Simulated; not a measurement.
Molecular dynamics, with input and output: GePH7 (part 1 of 3)

- system: GePH7
- method: RHF/def2-SVP

It belongs to a series of runs on one base structure; here: dynamics from the highest image of the converged band.

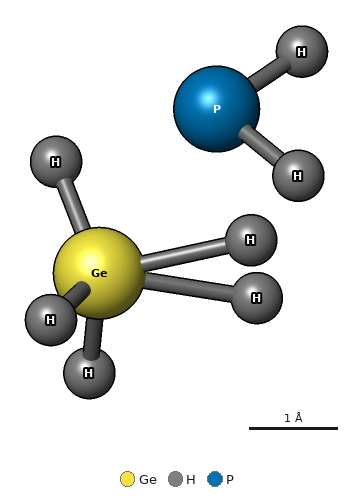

The structure as given in the input (ball-and-stick view, seen at a tilt). Sticks mark near contacts. Bond lengths as drawn: Ge–H 1.52 to 1.83 Å and H–P 1.42 Å.

### Input file
```yaml
crystal:
  periodic: [false, false, false]
  atoms:
    - { symbol: Ge, position_ang: [-0.07286, 0.11267, -0.155703] }
    - { symbol: H, position_ang: [-0.00758, -0.536048, 1.558178] }
    - { symbol: H, position_ang: [1.475064, 0.034082, -0.046928] }
    - { symbol: H, position_ang: [-0.446876, 1.581284, -0.23316] }
    - { symbol: H, position_ang: [-0.506836, -0.919356, -1.180115] }
    - { symbol: P, position_ang: [-2.82509, -0.157335, 0.729711] }
    - { symbol: H, position_ang: [-2.942455, -1.471747, 1.252138] }
    - { symbol: H, position_ang: [-2.896146, 0.491178, 1.990121] }
    - { symbol: H, position_ang: [-0.88302, -0.446826, 1.37556] }
basis:
  gaussian: { orbitals: def2-SVP }
hamiltonian:
  xc: hf
md:
  timestep: 0.5
  n_steps: 200
  ensemble: nve
  temperature: 300.0
  initial_velocities: maxwell_boltzmann
  seed: 10233
```

Launch command:
```bash
dft run input.yaml --threads 1 --pin off --max-ram 2048MiB --backend cpu --events-out ev --progress --plain --runs-dir out
```

### The program's output
```
Engine: dft, aarch64-unknown-linux-gnu
Functional definition: HF
  exchange = exact_x
  correlation = 0
901 factors; integrals over basis functions are off by at most 4.4e-4 eV
mean field evaluation 1: about -65839.8317 eV, gradient 1.8e1 eV
mean field evaluation 2: about -65839.8327 eV, gradient 1.8e1 eV
mean field evaluation 4: about -65841.3325 eV, gradient 2.4e0 eV
mean field evaluation 8: about -65841.3575 eV, gradient 4.7e-4 eV
mean field -65841.35745965 eV, -2419.6252577673 hartree, gradient 2.5e-5 eV, S^2 0.000000; 0 other end points of the search recorded, 0 dependent functions left out
the calculation of the forces begins
reference -65841.35745965 eV, -2419.6252577673 hartree; 27, 27 occupied and 58, 58 virtual orbitals, 901 factors
md step     0: t =     0.00 fs  T =   300.0 K  F+E_penalty+E_count = -65841.35745965 eV  E_kin = 0.271446 eV  conserved = -65841.08601366 eV  (30 SCF iters)
these checks for a lower state are left out or cut short: starts, cluster_reference, orbital_swaps, neighbouring_geometries, increment
901 factors; integrals over basis functions are off by at most 4.5e-4 eV
mean field evaluation 16: about -65841.3555 eV, gradient 1.5e-5 eV
mean field -65841.35547922 eV, -2419.6251849876 hartree, gradient 1.5e-5 eV, S^2 0.000000; 0 other end points of the search recorded, 0 dependent functions left out
the calculation of the forces begins
reference -65841.35547922 eV, -2419.6251849876 hartree; 27, 27 occupied and 58, 58 virtual orbitals, 901 factors
md step     1: t =     0.50 fs  T =   297.8 K  F+E_penalty+E_count = -65841.35547922 eV  E_kin = 0.269474 eV  conserved = -65841.08600540 eV  (24 SCF iters)
[... from here on the SCF iterations and repeated set-up lines of each step are left out, up to the last step ...]
md step     2: t =     1.00 fs  T =   291.4 K  F+E_penalty+E_count = -65841.34963155 eV  E_kin = 0.263660 eV  conserved = -65841.08597155 eV  (24 SCF iters)
md step     3: t =     1.50 fs  T =   281.3 K  F+E_penalty+E_count = -65841.34047196 eV  E_kin = 0.254554 eV  conserved = -65841.08591789 eV  (24 SCF iters)
md step     4: t =     2.00 fs  T =   268.6 K  F+E_penalty+E_count = -65841.32886859 eV  E_kin = 0.243016 eV  conserved = -65841.08585261 eV  (24 SCF iters)
md step     5: t =     2.50 fs  T =   254.3 K  F+E_penalty+E_count = -65841.31587305 eV  E_kin = 0.230088 eV  conserved = -65841.08578497 eV  (24 SCF iters)
md step     6: t =     3.00 fs  T =   239.7 K  F+E_penalty+E_count = -65841.30257395 eV  E_kin = 0.216850 eV  conserved = -65841.08572346 eV  (24 SCF iters)
md step     7: t =     3.50 fs  T =   225.8 K  F+E_penalty+E_count = -65841.28995887 eV  E_kin = 0.204284 eV  conserved = -65841.08567496 eV  (24 SCF iters)
md step     8: t =     4.00 fs  T =   213.5 K  F+E_penalty+E_count = -65841.27880430 eV  E_kin = 0.193161 eV  conserved = -65841.08564369 eV  (24 SCF iters)
md step     9: t =     4.50 fs  T =   203.3 K  F+E_penalty+E_count = -65841.26961052 eV  E_kin = 0.183980 eV  conserved = -65841.08563024 eV  (24 SCF iters)
md step    10: t =     5.00 fs  T =   195.6 K  F+E_penalty+E_count = -65841.26259220 eV  E_kin = 0.176960 eV  conserved = -65841.08563173 eV  (24 SCF iters)
md step    11: t =     5.50 fs  T =   190.2 K  F+E_penalty+E_count = -65841.25772429 eV  E_kin = 0.172082 eV  conserved = -65841.08564235 eV  (24 SCF iters)
md step    12: t =     6.00 fs  T =   187.0 K  F+E_penalty+E_count = -65841.25483508 eV  E_kin = 0.169181 eV  conserved = -65841.08565437 eV  (24 SCF iters)
md step    13: t =     6.50 fs  T =   185.8 K  F+E_penalty+E_count = -65841.25372993 eV  E_kin = 0.168071 eV  conserved = -65841.08565940 eV  (24 SCF iters)
md step    14: t =     7.00 fs  T =   186.4 K  F+E_penalty+E_count = -65841.25432471 eV  E_kin = 0.168675 eV  conserved = -65841.08564992 eV  (25 SCF iters)
md step    15: t =     7.50 fs  T =   189.1 K  F+E_penalty+E_count = -65841.25676491 eV  E_kin = 0.171144 eV  conserved = -65841.08562078 eV  (24 SCF iters)
md step    16: t =     8.00 fs  T =   194.4 K  F+E_penalty+E_count = -65841.26150553 eV  E_kin = 0.175935 eV  conserved = -65841.08557089 eV  (23 SCF iters)
md step    17: t =     8.50 fs  T =   203.2 K  F+E_penalty+E_count = -65841.26932828 eV  E_kin = 0.183824 eV  conserved = -65841.08550442 eV  (24 SCF iters)
md step    18: t =     9.00 fs  T =   216.4 K  F+E_penalty+E_count = -65841.28127821 eV  E_kin = 0.195848 eV  conserved = -65841.08543053 eV  (24 SCF iters)
md step    19: t =     9.50 fs  T =   235.6 K  F+E_penalty+E_count = -65841.29851937 eV  E_kin = 0.213156 eV  conserved = -65841.08536386 eV  (24 SCF iters)
md step    20: t =    10.00 fs  T =   261.7 K  F+E_penalty+E_count = -65841.32212353 eV  E_kin = 0.236804 eV  conserved = -65841.08531938 eV  (23 SCF iters)
md step    21: t =    10.50 fs  T =   295.7 K  F+E_penalty+E_count = -65841.35284816 eV  E_kin = 0.267539 eV  conserved = -65841.08530895 eV  (23 SCF iters)
md step    22: t =    11.00 fs  T =   337.8 K  F+E_penalty+E_count = -65841.39097422 eV  E_kin = 0.305640 eV  conserved = -65841.08533414 eV  (23 SCF iters)
md step    23: t =    11.50 fs  T =   387.8 K  F+E_penalty+E_count = -65841.43630054 eV  E_kin = 0.350918 eV  conserved = -65841.08538279 eV  (23 SCF iters)
md step    24: t =    12.00 fs  T =   445.3 K  F+E_penalty+E_count = -65841.48835672 eV  E_kin = 0.402930 eV  conserved = -65841.08542697 eV  (27 SCF iters)
md step    25: t =    12.50 fs  T =   509.9 K  F+E_penalty+E_count = -65841.54681998 eV  E_kin = 0.461384 eV  conserved = -65841.08543607 eV  (23 SCF iters)
md step    26: t =    13.00 fs  T =   581.9 K  F+E_penalty+E_count = -65841.61194018 eV  E_kin = 0.526540 eV  conserved = -65841.08539980 eV  (23 SCF iters)
md step    27: t =    13.50 fs  T =   662.3 K  F+E_penalty+E_count = -65841.68463529 eV  E_kin = 0.599288 eV  conserved = -65841.08534688 eV  (23 SCF iters)
md step    28: t =    14.00 fs  T =   752.3 K  F+E_penalty+E_count = -65841.76600704 eV  E_kin = 0.680671 eV  conserved = -65841.08533644 eV  (23 SCF iters)
md step    29: t =    14.50 fs  T =   852.2 K  F+E_penalty+E_count = -65841.85645910 eV  E_kin = 0.771050 eV  conserved = -65841.08540874 eV  (30 SCF iters)
md step    30: t =    15.00 fs  T =   961.0 K  F+E_penalty+E_count = -65841.95510758 eV  E_kin = 0.869561 eV  conserved = -65841.08554650 eV  (30 SCF iters)
md step    31: t =    15.50 fs  T =  1076.9 K  F+E_penalty+E_count = -65842.06006079 eV  E_kin = 0.974377 eV  conserved = -65841.08568404 eV  (30 SCF iters)
md step    32: t =    16.00 fs  T =  1197.6 K  F+E_penalty+E_count = -65842.16941146 eV  E_kin = 1.083649 eV  conserved = -65841.08576246 eV  (30 SCF iters)
md step    33: t =    16.50 fs  T =  1322.2 K  F+E_penalty+E_count = -65842.28213885 eV  E_kin = 1.196365 eV  conserved = -65841.08577355 eV  (30 SCF iters)
md step    34: t =    17.00 fs  T =  1450.6 K  F+E_penalty+E_count = -65842.39825502 eV  E_kin = 1.312497 eV  conserved = -65841.08575821 eV  (30 SCF iters)
md step    35: t =    17.50 fs  T =  1583.1 K  F+E_penalty+E_count = -65842.51817660 eV  E_kin = 1.432399 eV  conserved = -65841.08577775 eV  (30 SCF iters)
md step    36: t =    18.00 fs  T =  1719.6 K  F+E_penalty+E_count = -65842.64178641 eV  E_kin = 1.555912 eV  conserved = -65841.08587440 eV  (30 SCF iters)
md step    37: t =    18.50 fs  T =  1858.6 K  F+E_penalty+E_count = -65842.76776648 eV  E_kin = 1.681718 eV  conserved = -65841.08604855 eV  (30 SCF iters)
md step    38: t =    19.00 fs  T =  1997.5 K  F+E_penalty+E_count = -65842.89358874 eV  E_kin = 1.807337 eV  conserved = -65841.08625170 eV  (30 SCF iters)
md step    39: t =    19.50 fs  T =  2132.9 K  F+E_penalty+E_count = -65843.01626578 eV  E_kin = 1.929861 eV  conserved = -65841.08640501 eV  (30 SCF iters)
md step    40: t =    20.00 fs  T =  2262.5 K  F+E_penalty+E_count = -65843.13356136 eV  E_kin = 2.047118 eV  conserved = -65841.08644311 eV  (29 SCF iters)
md step    41: t =    20.50 fs  T =  2385.6 K  F+E_penalty+E_count = -65843.24495262 eV  E_kin = 2.158583 eV  conserved = -65841.08636960 eV  (30 SCF iters)
md step    42: t =    21.00 fs  T =  2503.6 K  F+E_penalty+E_count = -65843.35153423 eV  E_kin = 2.265264 eV  conserved = -65841.08627058 eV  (30 SCF iters)
md step    43: t =    21.50 fs  T =  2617.6 K  F+E_penalty+E_count = -65843.45471980 eV  E_kin = 2.368472 eV  conserved = -65841.08624798 eV  (32 SCF iters)
md step    44: t =    22.00 fs  T =  2728.1 K  F+E_penalty+E_count = -65843.55474795 eV  E_kin = 2.468424 eV  conserved = -65841.08632361 eV  (31 SCF iters)
md step    45: t =    22.50 fs  T =  2833.7 K  F+E_penalty+E_count = -65843.65037254 eV  E_kin = 2.563951 eV  conserved = -65841.08642192 eV  (30 SCF iters)
md step    46: t =    23.00 fs  T =  2932.7 K  F+E_penalty+E_count = -65843.73998185 eV  E_kin = 2.653530 eV  conserved = -65841.08645176 eV  (31 SCF iters)
md step    47: t =    23.50 fs  T =  3024.5 K  F+E_penalty+E_count = -65843.82298165 eV  E_kin = 2.736593 eV  conserved = -65841.08638819 eV  (31 SCF iters)
md step    48: t =    24.00 fs  T =  3109.9 K  F+E_penalty+E_count = -65843.90022270 eV  E_kin = 2.813937 eV  conserved = -65841.08628601 eV  (31 SCF iters)
md step    49: t =    24.50 fs  T =  3190.7 K  F+E_penalty+E_count = -65843.97326339 eV  E_kin = 2.887053 eV  conserved = -65841.08621018 eV  (31 SCF iters)
md step    50: t =    25.00 fs  T =  3268.1 K  F+E_penalty+E_count = -65844.04323572 eV  E_kin = 2.957016 eV  conserved = -65841.08621974 eV  (31 SCF iters)
md step    51: t =    25.50 fs  T =  3341.7 K  F+E_penalty+E_count = -65844.10998051 eV  E_kin = 3.023661 eV  conserved = -65841.08631922 eV  (30 SCF iters)
md step    52: t =    26.00 fs  T =  3410.1 K  F+E_penalty+E_count = -65844.17197110 eV  E_kin = 3.085509 eV  conserved = -65841.08646238 eV  (31 SCF iters)
md step    53: t =    26.50 fs  T =  3470.8 K  F+E_penalty+E_count = -65844.22703842 eV  E_kin = 3.140469 eV  conserved = -65841.08656953 eV  (31 SCF iters)
md step    54: t =    27.00 fs  T =  3522.3 K  F+E_penalty+E_count = -65844.27360328 eV  E_kin = 3.187034 eV  conserved = -65841.08656906 eV  (31 SCF iters)
md step    55: t =    27.50 fs  T =  3564.6 K  F+E_penalty+E_count = -65844.31176693 eV  E_kin = 3.225320 eV  conserved = -65841.08644668 eV  (30 SCF iters)
md step    56: t =    28.00 fs  T =  3599.8 K  F+E_penalty+E_count = -65844.34348186 eV  E_kin = 3.257208 eV  conserved = -65841.08627346 eV  (31 SCF iters)
md step    57: t =    28.50 fs  T =  3630.9 K  F+E_penalty+E_count = -65844.37145157 eV  E_kin = 3.285291 eV  conserved = -65841.08616051 eV  (30 SCF iters)
md step    58: t =    29.00 fs  T =  3659.6 K  F+E_penalty+E_count = -65844.39746502 eV  E_kin = 3.311301 eV  conserved = -65841.08616354 eV  (31 SCF iters)
md step    59: t =    29.50 fs  T =  3686.2 K  F+E_penalty+E_count = -65844.42156430 eV  E_kin = 3.335330 eV  conserved = -65841.08623401 eV  (31 SCF iters)
md step    60: t =    30.00 fs  T =  3709.6 K  F+E_penalty+E_count = -65844.44275117 eV  E_kin = 3.356479 eV  conserved = -65841.08627194 eV  (30 SCF iters)
md step    61: t =    30.50 fs  T =  3729.2 K  F+E_penalty+E_count = -65844.46046515 eV  E_kin = 3.374245 eV  conserved = -65841.08622023 eV  (31 SCF iters)
md step    62: t =    31.00 fs  T =  3745.9 K  F+E_penalty+E_count = -65844.47547208 eV  E_kin = 3.389373 eV  conserved = -65841.08609912 eV  (21 SCF iters)
md step    63: t =    31.50 fs  T =  3761.6 K  F+E_penalty+E_count = -65844.48958270 eV  E_kin = 3.403603 eV  conserved = -65841.08597972 eV  (21 SCF iters)
md step    64: t =    32.00 fs  T =  3778.3 K  F+E_penalty+E_count = -65844.50459803 eV  E_kin = 3.418670 eV  conserved = -65841.08592798 eV  (22 SCF iters)
md step    65: t =    32.50 fs  T =  3796.7 K  F+E_penalty+E_count = -65844.52126647 eV  E_kin = 3.435301 eV  conserved = -65841.08596563 eV  (22 SCF iters)
md step    66: t =    33.00 fs  T =  3816.0 K  F+E_penalty+E_count = -65844.53885586 eV  E_kin = 3.452770 eV  conserved = -65841.08608563 eV  (28 SCF iters)
md step    67: t =    33.50 fs  T =  3834.2 K  F+E_penalty+E_count = -65844.55545478 eV  E_kin = 3.469239 eV  conserved = -65841.08621606 eV  (22 SCF iters)
md step    68: t =    34.00 fs  T =  3849.1 K  F+E_penalty+E_count = -65844.56902113 eV  E_kin = 3.482742 eV  conserved = -65841.08627891 eV  (22 SCF iters)
md step    69: t =    34.50 fs  T =  3859.7 K  F+E_penalty+E_count = -65844.57858449 eV  E_kin = 3.492354 eV  conserved = -65841.08623019 eV  (22 SCF iters)
md step    70: t =    35.00 fs  T =  3866.8 K  F+E_penalty+E_count = -65844.58488988 eV  E_kin = 3.498786 eV  conserved = -65841.08610396 eV  (22 SCF iters)
md step    71: t =    35.50 fs  T =  3872.4 K  F+E_penalty+E_count = -65844.58985128 eV  E_kin = 3.503850 eV  conserved = -65841.08600120 eV  (22 SCF iters)
md step    72: t =    36.00 fs  T =  3878.1 K  F+E_penalty+E_count = -65844.59502737 eV  E_kin = 3.509021 eV  conserved = -65841.08600677 eV  (22 SCF iters)
md step    73: t =    36.50 fs  T =  3883.9 K  F+E_penalty+E_count = -65844.60033645 eV  E_kin = 3.514216 eV  conserved = -65841.08612026 eV  (22 SCF iters)
md step    74: t =    37.00 fs  T =  3887.9 K  F+E_penalty+E_count = -65844.60412008 eV  E_kin = 3.517869 eV  conserved = -65841.08625071 eV  (21 SCF iters)
md step    75: t =    37.50 fs  T =  3888.2 K  F+E_penalty+E_count = -65844.60445864 eV  E_kin = 3.518145 eV  conserved = -65841.08631336 eV  (21 SCF iters)
md step    76: t =    38.00 fs  T =  3883.8 K  F+E_penalty+E_count = -65844.60045671 eV  E_kin = 3.514166 eV  conserved = -65841.08629112 eV  (22 SCF iters)
md step    77: t =    38.50 fs  T =  3875.1 K  F+E_penalty+E_count = -65844.59253641 eV  E_kin = 3.506308 eV  conserved = -65841.08622866 eV  (22 SCF iters)
md step    78: t =    39.00 fs  T =  3863.3 K  F+E_penalty+E_count = -65844.58176838 eV  E_kin = 3.495580 eV  conserved = -65841.08618824 eV  (22 SCF iters)
md step    79: t =    39.50 fs  T =  3849.0 K  F+E_penalty+E_count = -65844.56890184 eV  E_kin = 3.482692 eV  conserved = -65841.08620962 eV  (22 SCF iters)
md step    80: t =    40.00 fs  T =  3832.2 K  F+E_penalty+E_count = -65844.55373458 eV  E_kin = 3.467445 eV  conserved = -65841.08628953 eV  (22 SCF iters)
md step    81: t =    40.50 fs  T =  3811.6 K  F+E_penalty+E_count = -65844.53515299 eV  E_kin = 3.448772 eV  conserved = -65841.08638128 eV  (22 SCF iters)
md step    82: t =    41.00 fs  T =  3785.8 K  F+E_penalty+E_count = -65844.51185031 eV  E_kin = 3.425433 eV  conserved = -65841.08641765 eV  (22 SCF iters)
md step    83: t =    41.50 fs  T =  3754.4 K  F+E_penalty+E_count = -65844.48339573 eV  E_kin = 3.397052 eV  conserved = -65841.08634370 eV  (22 SCF iters)
md step    84: t =    42.00 fs  T =  3718.8 K  F+E_penalty+E_count = -65844.45104507 eV  E_kin = 3.364877 eV  conserved = -65841.08616767 eV  (22 SCF iters)
md step    85: t =    42.50 fs  T =  3682.0 K  F+E_penalty+E_count = -65844.41756752 eV  E_kin = 3.331591 eV  conserved = -65841.08597627 eV  (22 SCF iters)
md step    86: t =    43.00 fs  T =  3647.2 K  F+E_penalty+E_count = -65844.38591491 eV  E_kin = 3.300036 eV  conserved = -65841.08587857 eV  (22 SCF iters)
md step    87: t =    43.50 fs  T =  3615.8 K  F+E_penalty+E_count = -65844.35759465 eV  E_kin = 3.271682 eV  conserved = -65841.08591311 eV  (21 SCF iters)
md step    88: t =    44.00 fs  T =  3587.5 K  F+E_penalty+E_count = -65844.33209908 eV  E_kin = 3.246083 eV  conserved = -65841.08601595 eV  (22 SCF iters)
md step    89: t =    44.50 fs  T =  3560.7 K  F+E_penalty+E_count = -65844.30785443 eV  E_kin = 3.221769 eV  conserved = -65841.08608546 eV  (22 SCF iters)
md step    90: t =    45.00 fs  T =  3534.1 K  F+E_penalty+E_count = -65844.28375047 eV  E_kin = 3.197681 eV  conserved = -65841.08606925 eV  (22 SCF iters)
md step    91: t =    45.50 fs  T =  3507.9 K  F+E_penalty+E_count = -65844.25997021 eV  E_kin = 3.173980 eV  conserved = -65841.08598973 eV  (22 SCF iters)
md step    92: t =    46.00 fs  T =  3483.3 K  F+E_penalty+E_count = -65844.23769271 eV  E_kin = 3.151784 eV  conserved = -65841.08590865 eV  (28 SCF iters)
md step    93: t =    46.50 fs  T =  3461.8 K  F+E_penalty+E_count = -65844.21814880 eV  E_kin = 3.132267 eV  conserved = -65841.08588178 eV  (22 SCF iters)
md step    94: t =    47.00 fs  T =  3443.6 K  F+E_penalty+E_count = -65844.20174148 eV  E_kin = 3.115811 eV  conserved = -65841.08593073 eV  (22 SCF iters)
md step    95: t =    47.50 fs  T =  3427.9 K  F+E_penalty+E_count = -65844.18770451 eV  E_kin = 3.101671 eV  conserved = -65841.08603369 eV  (22 SCF iters)
md step    96: t =    48.00 fs  T =  3413.2 K  F+E_penalty+E_count = -65844.17444388 eV  E_kin = 3.088308 eV  conserved = -65841.08613567 eV  (22 SCF iters)
md step    97: t =    48.50 fs  T =  3397.6 K  F+E_penalty+E_count = -65844.16040133 eV  E_kin = 3.074224 eV  conserved = -65841.08617732 eV  (29 SCF iters)
md step    98: t =    49.00 fs  T =  3380.6 K  F+E_penalty+E_count = -65844.14497364 eV  E_kin = 3.058837 eV  conserved = -65841.08613659 eV  (29 SCF iters)
md step    99: t =    49.50 fs  T =  3362.8 K  F+E_penalty+E_count = -65844.12881873 eV  E_kin = 3.042757 eV  conserved = -65841.08606177 eV  (22 SCF iters)
md step   100: t =    50.00 fs  T =  3345.5 K  F+E_penalty+E_count = -65844.11309998 eV  E_kin = 3.027053 eV  conserved = -65841.08604649 eV  (22 SCF iters)
md step   101: t =    50.50 fs  T =  3328.8 K  F+E_penalty+E_count = -65844.09808703 eV  E_kin = 3.011942 eV  conserved = -65841.08614538 eV  (22 SCF iters)
md step   102: t =    51.00 fs  T =  3311.2 K  F+E_penalty+E_count = -65844.08235639 eV  E_kin = 2.996045 eV  conserved = -65841.08631137 eV  (22 SCF iters)
md step   103: t =    51.50 fs  T =  3290.2 K  F+E_penalty+E_count = -65844.06349566 eV  E_kin = 2.977066 eV  conserved = -65841.08642936 eV  (22 SCF iters)
md step   104: t =    52.00 fs  T =  3264.1 K  F+E_penalty+E_count = -65844.03981696 eV  E_kin = 2.953404 eV  conserved = -65841.08641258 eV  (22 SCF iters)
md step   105: t =    52.50 fs  T =  3233.2 K  F+E_penalty+E_count = -65844.01168272 eV  E_kin = 2.925423 eV  conserved = -65841.08625986 eV  (22 SCF iters)
md step   106: t =    53.00 fs  T =  3200.1 K  F+E_penalty+E_count = -65843.98155686 eV  E_kin = 2.895517 eV  conserved = -65841.08603997 eV  (22 SCF iters)
md step   107: t =    53.50 fs  T =  3168.7 K  F+E_penalty+E_count = -65843.95297153 eV  E_kin = 2.867133 eV  conserved = -65841.08583816 eV  (22 SCF iters)
```

Time and hardware: the run behind this (9 atoms in its input) took 3.7 min (wall time) on one thread of Arm Neoverse V2, with a peak memory of 0.15 GiB. The host was shared, and the program was a development build.
